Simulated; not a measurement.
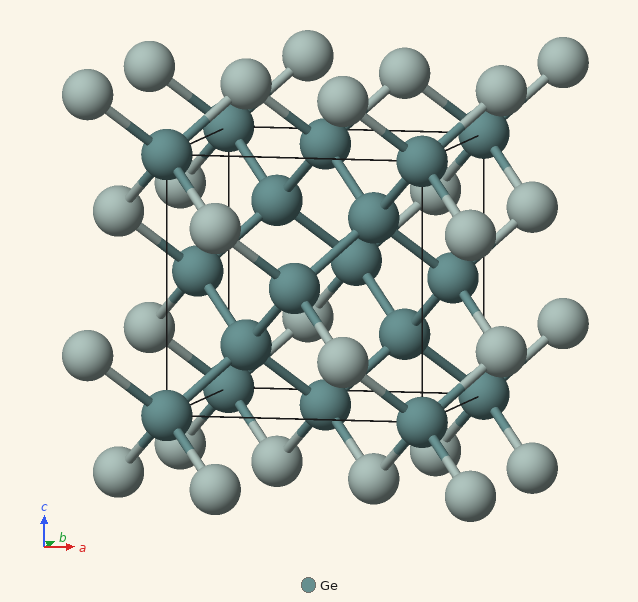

We look at a ball-and-stick model of the crystal slightly off an axis. The wireframe shows the conventional unit cell. Atoms outside the box are added where they are bonded to one inside, in fainter colours.

Ge, space group Fd-3m (No. 227), a = 5.45 Å, b = 5.45 Å, c = 5.45 Å, α = 90.00°, β = 90.00°, γ = 90.00°.

Level of theory: DFT, PBE, plane waves, PAW. Settings were plane-wave cutoff 420 eV, k-points about 0.25 Å⁻¹ apart, Fermi-Dirac smearing of 0.02 eV, no spin polarisation.

Question: How large a gap does the method give, if there is one?

Answer: A semiconductor at this level, with a gap of 0.38 eV, indirect; the smallest direct gap is 1.11 eV.

Question: What is the pressure at this volume?

Answer: The computed pressure is 14.8 GPa (compressed: it would expand).

The structure was taken from a structure type filled with this element by a generator (whether the element takes this form wasn't checked). The cell was then strained or its atoms displaced on purpose. The program was used for an electronic-structure calculation on it.

At this level of theory the cell isn't at rest (compressed, at 15 GPa), so its distances can differ from those at equilibrium, the more so the softer the solid.

Cost: the PBE single point behind this (2 atoms in its input) needed 0.71 s of wall time on 2 threads of AMD EPYC 7R13 (Zen 3), with a peak memory of 0.41 GiB. Launch command: `dft run input.yaml --threads 2 --pin off --max-ram 29491MiB --backend cpu --events-out ev --progress --plain --runs-dir out`. The host was shared with other jobs. The program was a development build.
